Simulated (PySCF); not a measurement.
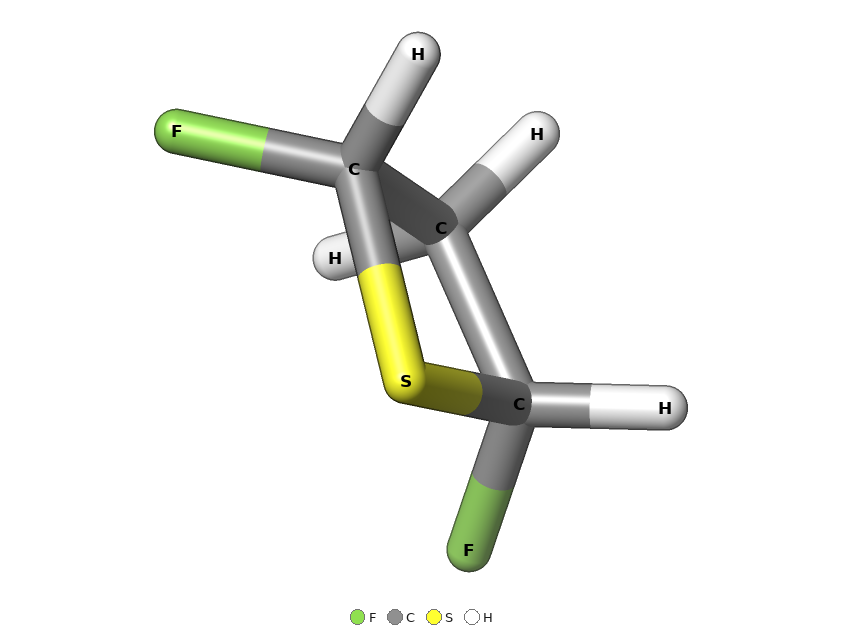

The geometry was computed by an optimisation with PBE0-D3(BJ)/def2-SVP. No frequency run is at hand to confirm it as a minimum. Method: B3LYP/def2-SVPD in dichloromethane (IEF-PCM) (PySCF 2.14.0). Excitations: vertical, linear response.

Computed properties:

The species is C3H4F2S (`F[C@@H]1C[C@H](F)S1`).
- dipole moment: 3.66 D
- HOMO energy (Kohn–Sham orbital): −7.26 eV
- LUMO energy (Kohn–Sham orbital): −0.71 eV
- HOMO–LUMO gap: 6.55 eV
- mean static polarisability: 73.3 bohr³
- lowest vertical singlet excitation: 5.10 eV
- its oscillator strength: 0.002
- brightest of the 6 lowest singlets: 6.76 eV
- its oscillator strength: 0.07

Cost: the TDDFT B3LYP/def2-SVPD run behind this (10 atoms in its input) needed 29 s of wall time on one thread of AMD EPYC, with a peak memory of 0.79 GiB. The host was shared with other jobs, which can slow a run.
